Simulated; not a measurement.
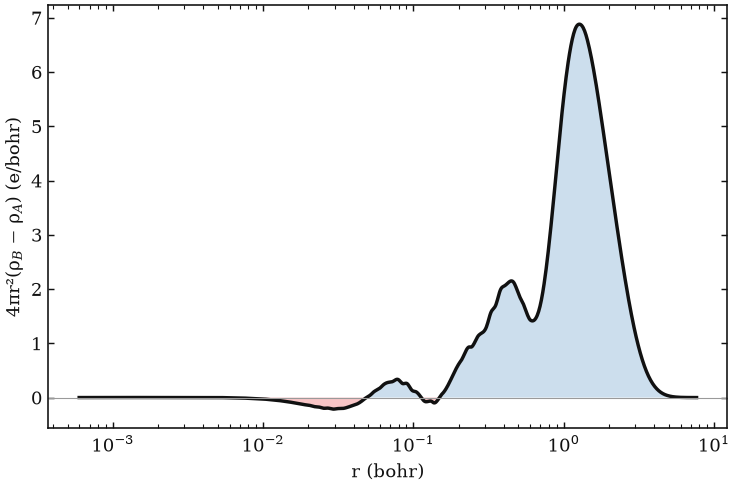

Two charge states of polonium were computed: Po²⁺ in [Kr] 4d10 4f14 5s2 5p5 5d10 6s2 6p3 (high spin); Po¹³⁺ in [Xe] 4f13 5d4 (high spin). Theory: scalar-relativistic Kohn-Sham, LDA (Slater exchange, Perdew-Wang correlation), spin-polarised, spherical densities, finite nucleus (computed with the in-house radial solver).

The plot shows the radial density of run B less that of run A; on the logarithmic r axis, areas aren't charges.

**Which run is A and which is B? Where does the charge move?**

A is Po¹³⁺ in [Xe] 4f13 5d4 (high spin); B is Po²⁺ in [Kr] 4d10 4f14 5s2 5p5 5d10 6s2 6p3 (high spin). B holds 11 electrons more than A where the difference is positive (most at r = 1.3 bohr) and hardly less anywhere, a net change of +11. The energy of B less that of A is −1451 eV.

Of two timed runs behind this, the shorter took 0.34 s of wall time and the longer 0.38 s, on one thread (processor not recorded).
